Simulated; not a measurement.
## B31SiN32: single-point calculation (part 1 of 2)

The run: single-point calculation of B31SiN32 (defect cell, 64 atoms in the cell). Method and program: DFT, HSE06, PAW, plane waves (unnamed code).

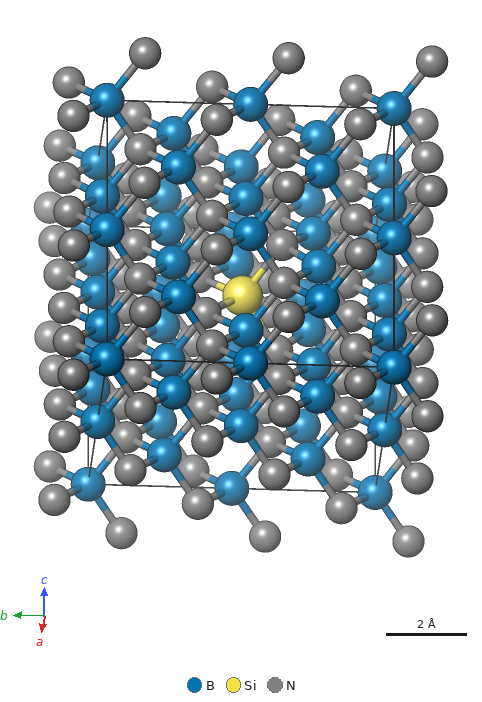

*The structure as given in the input (ball-and-stick view of the cell of the calculation, seen at an oblique angle; bonded neighbours outside the cell are drawn too).*

Near neighbours in the crystal (not all of them lie inside the picture): B has 4 N at 1.53 to 1.58 Å; Si has 4 N at 1.68 to 1.72 Å; N has 4 B at 1.53 to 1.58 Å; N has 3 B at 1.54 to 1.57 Å and 1 Si at 1.68 to 1.72 Å.

Input:
```yaml
crystal:
  lattice:
    - [7.211591, 0.000000, 0.000000]
    - [0.000000, 7.211591, 0.000000]
    - [0.000000, 0.000000, 7.211591]
  atoms:
    - { symbol: B, position: [0.000564, 0.999657, 0.000321] }
    - { symbol: B, position: [0.000919, 0.999420, 0.500374] }
    - { symbol: B, position: [0.000797, 0.499492, 0.000564] }
    - { symbol: B, position: [0.000931, 0.499348, 0.500570] }
    - { symbol: B, position: [0.500604, 0.999411, 0.000660] }
    - { symbol: B, position: [0.501024, 0.999389, 0.500767] }
    - { symbol: B, position: [0.500808, 0.499352, 0.000658] }
    - { symbol: B, position: [0.249029, 0.249569, 0.000623] }
    - { symbol: B, position: [0.243783, 0.246194, 0.500613] }
    - { symbol: B, position: [0.249343, 0.750771, 0.000528] }
    - { symbol: B, position: [0.246123, 0.754056, 0.501226] }
    - { symbol: B, position: [0.750053, 0.250036, 0.000300] }
    - { symbol: B, position: [0.752359, 0.247851, 0.501145] }
    - { symbol: B, position: [0.750504, 0.751049, 0.000746] }
    - { symbol: B, position: [0.754048, 0.756447, 0.500765] }
    - { symbol: B, position: [0.249624, 0.999751, 0.249386] }
    - { symbol: B, position: [0.249369, 0.999551, 0.750541] }
    - { symbol: B, position: [0.246457, 0.499022, 0.246192] }
    - { symbol: B, position: [0.243773, 0.499588, 0.754118] }
    - { symbol: B, position: [0.750763, 0.999556, 0.249112] }
    - { symbol: B, position: [0.750382, 0.999859, 0.750116] }
    - { symbol: B, position: [0.754376, 0.499595, 0.243491] }
    - { symbol: B, position: [0.752733, 0.499137, 0.752476] }
    - { symbol: B, position: [0.000869, 0.249573, 0.248795] }
    - { symbol: B, position: [0.000528, 0.250045, 0.749796] }
    - { symbol: B, position: [0.000770, 0.750769, 0.249097] }
    - { symbol: B, position: [0.000979, 0.751068, 0.750262] }
    - { symbol: B, position: [0.500842, 0.246194, 0.243566] }
    - { symbol: B, position: [0.501388, 0.247857, 0.752134] }
    - { symbol: B, position: [0.501468, 0.754048, 0.245905] }
    - { symbol: B, position: [0.501004, 0.756470, 0.753822] }
    - { symbol: Si, position: [0.505947, 0.494396, 0.505675], spin: 0.2 }
    - { symbol: N, position: [0.125652, 0.124946, 0.125420] }
    - { symbol: N, position: [0.123702, 0.123228, 0.625728] }
    - { symbol: N, position: [0.124715, 0.625424, 0.124478] }
    - { symbol: N, position: [0.124873, 0.625762, 0.625731] }
    - { symbol: N, position: [0.625987, 0.123213, 0.123469] }
    - { symbol: N, position: [0.625575, 0.124387, 0.625331] }
    - { symbol: N, position: [0.625986, 0.625760, 0.124639] }
    - { symbol: N, position: [0.635958, 0.639492, 0.635727], spin: 0.2 }
    - { symbol: N, position: [0.375065, 0.375163, 0.124735] }
    - { symbol: N, position: [0.361244, 0.365371, 0.635917], spin: 0.2 }
    - { symbol: N, position: [0.375442, 0.876324, 0.124621] }
    - { symbol: N, position: [0.375214, 0.876142, 0.625782] }
    - { symbol: N, position: [0.877691, 0.375115, 0.123403] }
    - { symbol: N, position: [0.876590, 0.375553, 0.625180] }
    - { symbol: N, position: [0.875942, 0.875411, 0.125420] }
    - { symbol: N, position: [0.877738, 0.877355, 0.625753] }
    - { symbol: N, position: [0.375649, 0.125496, 0.375402] }
    - { symbol: N, position: [0.375542, 0.123854, 0.877163] }
    - { symbol: N, position: [0.368406, 0.632600, 0.368164], spin: 0.2 }
    - { symbol: N, position: [0.375476, 0.625662, 0.875648] }
    - { symbol: N, position: [0.877400, 0.123852, 0.375305] }
    - { symbol: N, position: [0.875625, 0.125499, 0.875374] }
    - { symbol: N, position: [0.875887, 0.625651, 0.375217] }
    - { symbol: N, position: [0.877287, 0.625649, 0.877042] }
    - { symbol: N, position: [0.124982, 0.375163, 0.374833] }
    - { symbol: N, position: [0.123646, 0.375100, 0.877453] }
    - { symbol: N, position: [0.124871, 0.876321, 0.375208] }
    - { symbol: N, position: [0.125675, 0.875427, 0.875688] }
    - { symbol: N, position: [0.636155, 0.365365, 0.360973], spin: 0.2 }
    - { symbol: N, position: [0.625416, 0.375544, 0.876342] }
    - { symbol: N, position: [0.626018, 0.876146, 0.374970] }
    - { symbol: N, position: [0.625970, 0.877344, 0.877482] }
  symmetry: { detect: false }
kpoints:
  mp_grid: { grid: [1, 1, 1], shift: [0.25, 0.25, 0.25] }
hamiltonian:
  xc: hse06
magnetization:
  spin_polarized: true
scf:
  occupations: { method: fermi_dirac, width: 0.01 }
output:
  forces: true
  eigenvalues: true
  populations: true
  eigenstates: { kpoints: [[0.25, 0.25, 0.25]], e_range: [-6.0, 6.0], localisation: true }
  write_density: true
  write_potential: true
  elf: true
  volumetric_format: npy
```

Hardware: 8 threads of Arm Neoverse-V2, 18 GiB of memory available, shared host.

Command:
```bash
dft run in.yaml --threads 8 --pin off --max-ram 17100MiB --runs-dir r --events-out ev --progress --plain
```

The program's output:
```
Pseudopotentials: kind: paw
Functional definition: HSE06
  parameter a = 0.25
  parameter omega = 0.11/bohr
  exchange = pbe_x - a*pbe_x_sr(omega) + a*exact_x_sr(omega)
  correlation = pbe_c
Crystal: 64 atoms, lattice volume = 375.054 Å³
Basis set: ecut = 420 eV, 7249 PW (Γ), exchange–correlation on 100×100×100 points (8 copies of the dense FFT grid, shifted against one another)
Bands: 193, of which v1, the nominal top of the filled ones, is band 129 counted from 1 (128 counted from 0)
Symmetry: 1 space group operations
k-points: 1
Non-local potential: B, projectors of the file, l = 0: 2, l = 1: 2, l = 2: 1
Non-local potential: Si, projectors of the file, l = 0: 2, l = 1: 2, l = 2: 2
Non-local potential: N, projectors of the file, l = 0: 2, l = 1: 2, l = 2: 1
PAW form: soft (Blöchl's): semilocal exchange-correlation on the pseudo side does not see the compensation charge
PAW frozen core: B, regenerated for the run's functional, and the local potential with it (the file was generated under x = pbe(κ = 0.804, μ = 0.2195149727645171), c = pbe(β = 0.06672455060314922))
PAW frozen core: Si, regenerated for the run's functional, and the local potential with it (the file was generated under x = pbe(κ = 0.804, μ = 0.2195149727645171), c = pbe(β = 0.06672455060314922))
PAW frozen core: N, regenerated for the run's functional, and the local potential with it (the file was generated under x = pbe(κ = 0.804, μ = 0.2195149727645171), c = pbe(β = 0.06672455060314922))
PAW one-centre angular grid: B, 110 points (default); XC on 64 Gauss nodes
PAW one-centre angular grid: Si, 110 points (default); XC on 64 Gauss nodes
PAW one-centre angular grid: N, 110 points (default); XC on 64 Gauss nodes
Initial density: superposition of atomic densities (chi_scale 0.1, normalization cell, long waves kept (reshape's long-wave potential 0.07 eV rms))
Starting moments: Σ|m| = 1 μB on 5 of 64 sites
Initial wavefunctions: pseudopotential atomic-orbital guess
Functional: x = pbe(κ = 0.804, μ = 0.2195149727645171), c = pbe(β = 0.06672455060314922), warm-up for x = pbe(κ = 0.804, μ = 0.2195149727645171) + 0.25 (exact − pbe) at short range (hse, ω = 0.20786987370883472 Å⁻¹), c = pbe(β = 0.06672455060314922); HSE06 as pw.x's `hse` composes it (authors' and Libxc's form: `xc: wpbeh`)
iter 1 solved again at ethr=2.65e-2 eV; its pass at ethr=1.00e-1 eV (dr2=6.81e1 eV) is discarded
SCF iter   1: F=—  HF=-17849.049492 eV  |F-HF|=—  |Δ(HF+E_count)|=         —  Δρ=7.61e-2 (↑7.37e-2 ↓7.61e-2)  dr2=6.81e1  dr2_m=8.50e-2  M=0.866 μB ∫|m|=0.890 μB  β_m=0.30  ethr=2.65e-2  ⟨swp⟩=2.0  Hψ=2195  notcnv=0
preconditioner: auto → none  [insulator: Δε(μ)=0.053 eV  Ē_g=18.252 eV  σ=0.010 eV  W_gap=0.87  n_scr=92 (ndim 8)  ℏωp=30.7 eV  f_vac=0.000  D(μ)=12.49/eV (n_scr^D=80)]
SCF iter   2: F=—  HF=-17830.244422 eV  |F-HF|=—  |Δ(HF+E_count)|=    1.88e1  Δρ=3.92e-2 (↑3.79e-2 ↓3.92e-2)  dr2=1.51e1  dr2_m=5.02e-2  M=0.995 μB ∫|m|=1.013 μB  β_m=0.30  ethr=2.65e-2  ⟨swp⟩=2.0  Hψ=772  notcnv=0
SCF iter   3: F=—  HF=-17827.145074 eV  |F-HF|=—  |Δ(HF+E_count)|=    3.10e0  Δρ=1.98e-2 (↑1.98e-2 ↓1.97e-2)  dr2=2.92e0  dr2_m=2.86e-2  M=1.000 μB ∫|m|=1.019 μB  β_m=0.30  ethr=5.87e-3  ⟨swp⟩=4.0  Hψ=1018  notcnv=0
SCF iter   4: F=—  HF=-17826.914960 eV  |F-HF|=—  |Δ(HF+E_count)|=   2.30e-1  Δρ=9.04e-3 (↑8.08e-3 ↓9.04e-3)  dr2=8.64e-1  dr2_m=1.67e-2  M=1.000 μB ∫|m|=1.024 μB  β_m=0.30  ethr=1.14e-3  ⟨swp⟩=3.0  Hψ=1077  notcnv=0
iter 5 solved again at ethr=2.56e-5 eV; its pass at ethr=3.36e-4 eV (dr2=6.57e-2 eV) is discarded
SCF iter   5: F=—  HF=-17826.648859 eV  |F-HF|=—  |Δ(HF+E_count)|=   2.66e-1  Δρ=3.00e-3 (↑2.53e-3 ↓3.00e-3)  dr2=6.04e-2  dr2_m=9.46e-3  M=1.000 μB ∫|m|=1.029 μB  β_m=0.30  ethr=2.56e-5  ⟨swp⟩=7.0  Hψ=1680  notcnv=0  defer=5
SCF iter   6: F=—  HF=-17826.643530 eV  |F-HF|=—  |Δ(HF+E_count)|=   5.33e-3  Δρ=1.58e-3 (↑1.58e-3 ↓1.37e-3)  dr2=4.34e-3  dr2_m=5.46e-3  M=1.000 μB ∫|m|=1.035 μB  β_m=0.30  ethr=2.35e-5  ⟨swp⟩=5.0  Hψ=1136  notcnv=0  defer=4
SCF iter   7: F=—  HF=-17826.647268 eV  |F-HF|=—  |Δ(HF+E_count)|=   3.74e-3  Δρ=9.77e-4 (↑9.77e-4 ↓9.62e-4)  dr2=1.46e-4  dr2_m=3.17e-3  M=1.000 μB ∫|m|=1.040 μB  β_m=0.30  ethr=1.69e-6  ⟨swp⟩=6.0  Hψ=903  notcnv=0
Mixer restart at iter 7: flushing history
spin-set hold released at iteration 7 (site moments contracting): the magnetisation degrees of freedom join the quasi-Newton model from the next iteration; the mixer history was flushed
SCF iter   8: F=—  HF=-17826.649932 eV  |F-HF|=—  |Δ(HF+E_count)|=   2.66e-3  Δρ=7.51e-4 (↑7.51e-4 ↓7.30e-4)  dr2=4.95e-5  dr2_m=1.86e-3  M=1.000 μB ∫|m|=1.044 μB  β_m=0.65  ethr=5.68e-8  ⟨swp⟩=4.5  Hψ=931  notcnv=0
SCF iter   9: F=—  HF=-17826.653840 eV  |F-HF|=—  |Δ(HF+E_count)|=   3.91e-3  Δρ=1.93e-4 (↑1.93e-4 ↓1.49e-4)  dr2=3.53e-4  dr2_m=2.16e-5  M=1.000 μB ∫|m|=1.062 μB  β_m=0.53  ethr=1.93e-8  ⟨swp⟩=6.0  Hψ=1394  notcnv=0
SCF iter  10: F=—  HF=-17826.653771 eV  |F-HF|=—  |Δ(HF+E_count)|=   6.82e-5  Δρ=6.07e-5 (↑6.07e-5 ↓3.87e-5)  dr2=2.04e-5  dr2_m=6.32e-6  M=1.000 μB ∫|m|=1.065 μB  β_m=0.59  ethr=1.93e-8  ⟨swp⟩=4.5  Hψ=966  notcnv=0
SCF iter  11: F=-17826.653766 eV  HF=-17826.653776 eV  |F-HF|=9.46e-6  |Δ(HF+E_count)|=   4.42e-6  Δρ=3.05e-5 (↑2.67e-5 ↓3.05e-5)  dr2=1.28e-5  dr2_m=1.88e-6  M=1.000 μB ∫|m|=1.065 μB  ethr=7.95e-9  ⟨swp⟩=3.5  Hψ=806  notcnv=0
SCF 1 stopped early in 11 iterations: F = -17826.653766 eV  dr2 = 1.28e-5
  greatest PAW one-centre occupation: 0.802 electrons in one spin orbital (limit 2), on the N atom at site 50 (counted from 0), in its partial waves of l = 0
Initial density: handed on by an earlier stage of this run
Starting moments: Σ|m| = 1 μB on 5 of 64 sites; this step starts from the density that it was given
Initial wavefunctions: those handed on with the density
Functional: x = pbe(κ = 0.804, μ = 0.2195149727645171) + 0.25 (exact − pbe) at short range (hse, ω = 0.20786987370883472 Å⁻¹), c = pbe(β = 0.06672455060314922); HSE06 as pw.x's `hse` composes it (authors' and Libxc's form: `xc: wpbeh`)
Exchange kernel: α = 0.2500, screened, ω = 0.2079 Å⁻¹, Wigner–Seitz truncation, v(0) = 710.6192 eV·Å³, q-mesh 1×1×1, nearest image of the exchange supercell L = 7.21 Å, pair-density grid 36×36×36, without the augmentation charges, whose exchange is taken in its separable form (sized by the pseudopotential files, 50×50×50 at the most)
Frozen-core exchange: fock
SCF iter   1: F=—  HF=-17832.879188 eV  |F-HF|=—  |Δ(HF+E_count)|=         —  Δρ=4.49e-3 (↑4.49e-3 ↓4.43e-3)  dr2=1.38e-1  dr2_m=2.41e-4  M=1.000 μB ∫|m|=1.084 μB  β_m=0.30  ethr=4.96e-8  ⟨swp⟩=10.0  Hψ=2608  notcnv=0
preconditioner: auto → none  [insulator: Δε(μ)=0.957 eV  Ē_g=20.161 eV  σ=0.010 eV  W_gap=1.00  n_scr=92 (ndim 8)  ℏωp=30.7 eV  f_vac=0.000  D(μ)=0.00/eV (n_scr^D=0)]
SCF iter   2: F=—  HF=-17832.916539 eV  |F-HF|=—  |Δ(HF+E_count)|=   3.74e-2  Δρ=3.35e-3 (↑3.35e-3 ↓3.29e-3)  dr2=7.16e-2  dr2_m=2.63e-4  M=1.000 μB ∫|m|=1.085 μB  β_m=0.59  ethr=4.96e-8  ⟨swp⟩=5.0  Hψ=1562  notcnv=0
SCF iter   3: F=—  HF=-17832.884970 eV  |F-HF|=—  |Δ(HF+E_count)|=   3.16e-2  Δρ=7.88e-4 (↑7.88e-4 ↓7.88e-4)  dr2=9.03e-3  dr2_m=3.92e-6  M=1.000 μB ∫|m|=1.087 μB  β_m=0.58  ethr=4.96e-8  ⟨swp⟩=5.0  Hψ=1664  notcnv=0
SCF iter   4: F=—  HF=-17832.881157 eV  |F-HF|=—  |Δ(HF+E_count)|=   3.81e-3  Δρ=1.48e-4 (↑1.48e-4 ↓1.46e-4)  dr2=2.87e-4  dr2_m=4.37e-6  M=1.000 μB ∫|m|=1.087 μB  β_m=0.60  ethr=4.96e-8  ⟨swp⟩=4.0  Hψ=1354  notcnv=0
SCF iter   5: F=—  HF=-17832.881141 eV  |F-HF|=—  |Δ(HF+E_count)|=   1.59e-5  Δρ=7.63e-5 (↑7.52e-5 ↓7.63e-5)  dr2=1.56e-4  dr2_m=3.85e-7  M=1.000 μB ∫|m|=1.087 μB  β_m=0.52  ethr=4.96e-8  ⟨swp⟩=4.0  Hψ=910  notcnv=0
SCF iter   6: F=-17832.881080 eV  HF=-17832.881091 eV  |F-HF|=1.18e-5  |Δ(HF+E_count)|=   4.96e-5  Δρ=3.90e-5 (↑3.70e-5 ↓3.90e-5)  dr2=1.65e-5  dr2_m=3.37e-7  M=1.000 μB ∫|m|=1.087 μB  ethr=4.96e-8  ⟨swp⟩=3.5  Hψ=692  notcnv=0
SCF 2 stopped early in 6 iterations: F = -17832.881080 eV  dr2 = 1.65e-5
  Residual-converged pass: ⟨swp⟩=4.0  Hψ=910  notcnv=0  max |occ|·‖R‖ = 6.1e-6 eV (tolerance 6.7e-6 eV)  dr2=1.64e-5  dr2_m=3.40e-7  dr2_onsite=6.17e-7  max |Δocc| = 0.0e0
  greatest PAW one-centre occupation: 0.804 electrons in one spin orbital (limit 2), on the N atom at site 50 (counted from 0), in its partial waves of l = 0
hybrid outer 1: dexx = +7.364e-2 eV, tail = 8.19e-5 eV
SCF iter   1: F=—  HF=-17832.879773 eV  |F-HF|=—  |Δ(HF+E_count)|=         —  Δρ=1.10e-5 (↑1.08e-5 ↓1.10e-5)  dr2=1.84e-6  dr2_m=5.58e-8  M=1.000 μB ∫|m|=1.087 μB  β_m=0.30  ethr=1.59e-7  ⟨swp⟩=6.0  Hψ=961  notcnv=0
preconditioner: auto → none  [insulator: Δε(μ)=0.996 eV  Ē_g=20.162 eV  σ=0.010 eV  W_gap=1.00  n_scr=92 (ndim 8)  ℏωp=30.7 eV  f_vac=0.000  D(μ)=0.00/eV (n_scr^D=0)]
SCF iter   2: F=—  HF=-17832.879775 eV  |F-HF|=—  |Δ(HF+E_count)|=   1.73e-6  Δρ=8.30e-6 (↑8.30e-6 ↓8.22e-6)  dr2=4.57e-7  dr2_m=3.88e-8  M=1.000 μB ∫|m|=1.087 μB  β_m=0.35  ethr=6.56e-10  ⟨swp⟩=4.0  Hψ=870  notcnv=0
SCF iter   3: F=—  HF=-17832.879775 eV  |F-HF|=—  |Δ(HF+E_count)|=   8.88e-8  Δρ=5.32e-6 (↑5.30e-6 ↓5.32e-6)  dr2=1.37e-7  dr2_m=2.10e-8  M=1.000 μB ∫|m|=1.087 μB  β_m=0.49  ethr=1.72e-10  ⟨swp⟩=5.0  Hψ=744  notcnv=0
SCF iter   4: F=—  HF=-17832.879775 eV  |F-HF|=—  |Δ(HF+E_count)|=   4.44e-8  Δρ=2.46e-6 (↑2.41e-6 ↓2.46e-6)  dr2=2.60e-8  dr2_m=5.86e-9  M=1.000 μB ∫|m|=1.087 μB  β_m=0.60  ethr=5.27e-11  ⟨swp⟩=5.0  Hψ=974  notcnv=0
SCF iter   5: F=—  HF=-17832.879775 eV  |F-HF|=—  |Δ(HF+E_count)|=   1.48e-8  Δρ=6.01e-7 (↑5.86e-7 ↓6.01e-7)  dr2=6.16e-9  dr2_m=2.77e-10  M=1.000 μB ∫|m|=1.087 μB  β_m=0.59  ethr=9.94e-12  ⟨swp⟩=6.0  Hψ=885  notcnv=0
SCF iter   6: F=—  HF=-17832.879775 eV  |F-HF|=—  |Δ(HF+E_count)|=   1.86e-9  Δρ=2.61e-7 (↑2.61e-7 ↓2.48e-7)  dr2=5.59e-10  dr2_m=1.15e-10  M=1.000 μB ∫|m|=1.087 μB  β_m=0.59  ethr=2.31e-12  ⟨swp⟩=5.0  Hψ=763  notcnv=0
SCF iter   7: F=-17832.879775 eV  HF=-17832.879775 eV  |F-HF|=5.46e-11  |Δ(HF+E_count)|=  1.46e-11  Δρ=1.52e-7 (↑1.52e-7 ↓1.26e-7)  dr2=1.04e-10  dr2_m=3.37e-11  M=1.000 μB ∫|m|=1.087 μB  ethr=1.75e-12 (applied; sched 1.00e-12)  ⟨swp⟩=2.0  Hψ=643  notcnv=0
SCF 3 converged in 7 iterations: F = -17832.879775 eV  dr2 = 1.04e-10
  Residual-converged pass: ⟨swp⟩=3.0  Hψ=684  notcnv=0  max |occ|·‖R‖ = 2.5e-7 eV (tolerance 2.7e-7 eV)  dr2=1.14e-10  dr2_m=3.45e-11  dr2_onsite=1.03e-11  max |Δocc| = 0.0e0
```

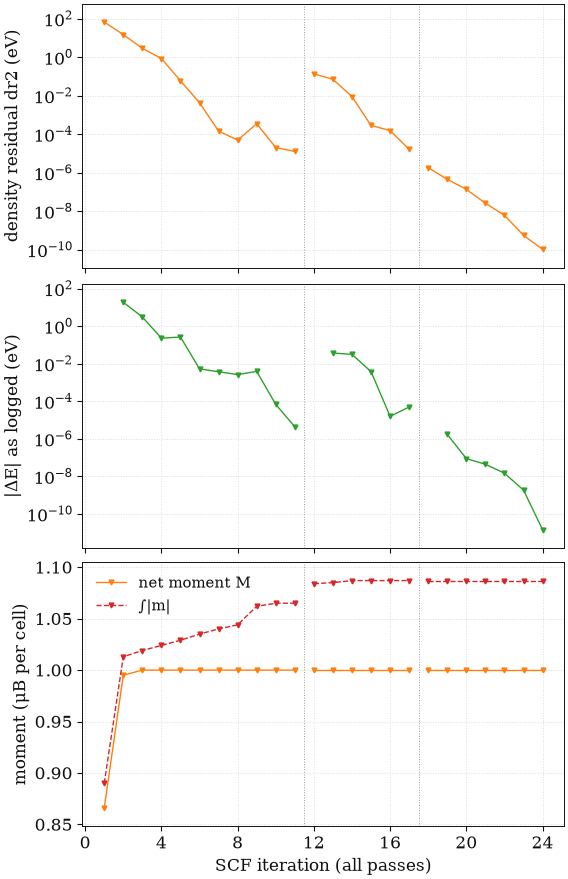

*Convergence of the self-consistent field: density residual dr2, size of the energy change and magnetic moment against the SCF iteration. The run starts with a semilocal functional; after that each stretch between dotted lines is one SCF of the hybrid functional between two exact rebuilds of the exchange operator by the outer loop. Early passes are stopped at a loose threshold.*

The passes take 11, 6 and 7 iterations. The net moment goes from 0.9 to 1.0 μB per cell.
